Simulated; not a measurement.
# Cu(111) slab, 3 layers: heat capacity C_V against temperature, fitted and tested on a withheld row

System: Cu(111) slab, 3 layers, 3 Cu in the cell. Cell as run: a = 2.470, b = 2.470, c = 32.137 Å, angles 90.0, 90.0, 120.0°, 3 atoms. From the study “Cu(111) slab, 3 layers: from the cell to its phonons”.

Method: DFT PBEsol, scalar-relativistic, plane waves, PAW. Settings shared by all rows: cutoff 420 eV, 18×18×1 k-mesh, 6×6×1 q-mesh, Methfessel-Paxton occupations, smearing width 0.15 eV. Values taken over the cell's volume include its vacuum. The program's warnings: eigensolver not converged and symmetry narrowed by fft grid. In a sheet or slab the interpolated bending branch near Γ is rough, since the rotational sum rule isn't imposed. A phonon run warned that its eigensolver left some bands unconverged in a pass. The starting cell was built on a prototype and not taken from a measurement. These are harmonic frequencies at zero temperature: anharmonic shifts, linewidths and thermal expansion are left out.

Harmonic thermodynamic functions per atom, from the density of states. Interpolated from a 6×6×1 q mesh.

The table, with one value held back:

| temperature (K) | heat capacity C_V (J/mol-atom/K) |
| --- | --- |
| 0 | 0.00 |
| 100 | 15.55 |
| 200 | 21.85 |
| 300 | 23.48 |
| 400 | 24.10 |
| 500 | ? |
| 600 | 24.56 |
| 700 | 24.66 |
| 800 | 24.72 |
| 900 | 24.76 |
| 1000 | 24.80 |

What heat capacity C_V should the row at temperature = 500 K hold? Fit a suitable law to the other rows.

**Law.** At high temperature the harmonic heat capacity approaches 3R as C_V = 3R (1 − Θ²/20T² + b/T⁴), a parabola in 1/T², with Θ the second-moment Debye temperature. Only rows above 0.85 × 3R are used. In symbols, C_V = c0 + c1 w + c2 w², w = 10⁴/T², with heat capacity C_V in J/mol-atom/K.

**Fit.** Least squares on 8 rows gives c0 = 24.9336, c1 = -13.6699 and c2 = 5.3401.

| temperature (K) | w | computed | fit | computed − fit |
| --- | --- | --- | --- | --- |
| 200 | 0.25 | 21.85 | 21.850 | 0.000 |
| 300 | 0.11111 | 23.48 | 23.481 | -0.001 |
| 400 | 0.0625 | 24.10 | 24.100 | 0.000 |
| 600 | 0.027778 | 24.56 | 24.558 | 0.002 |
| 700 | 0.020408 | 24.66 | 24.657 | 0.003 |
| 800 | 0.015625 | 24.72 | 24.721 | -0.001 |
| 900 | 0.012346 | 24.76 | 24.766 | -0.006 |
| 1000 | 0.01 | 24.80 | 24.797 | 0.003 |

The intercept, 24.93, stands against 3R = 24.94 J/(mol K). From the linear term, Θ = √(−20 × 10⁴ c1 / c0) = 331 K.

**Prediction.** At temperature = 500 K, w = 0.04, so the law predicts 24.395 J/mol-atom/K. The computed value is 24.39 J/mol-atom/K, within one unit of its last digit of the prediction. The row lies between fitted rows, so this is an interpolation. The miss is of the size of the rounding of the printed values.

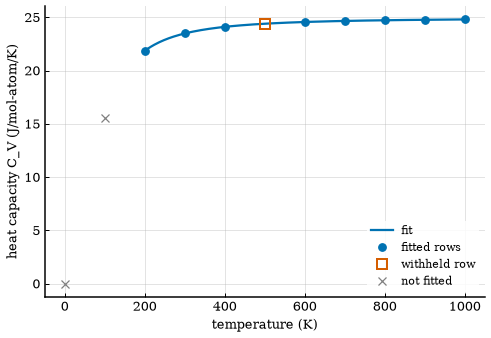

The rows, the fitted law and the withheld row.

Measured cost: 10 min on 8 threads of Arm Neoverse V2, shared host (DFPT phonons, PBEsol, Cu, 3 atoms, k-mesh 18×18×1, cutoff 420 eV, q-mesh 6×6×1).

[Hosts, paths, dates, database ids (printed as entryN), source tags and the programs' standing remarks are cut or masked in the printed files.]
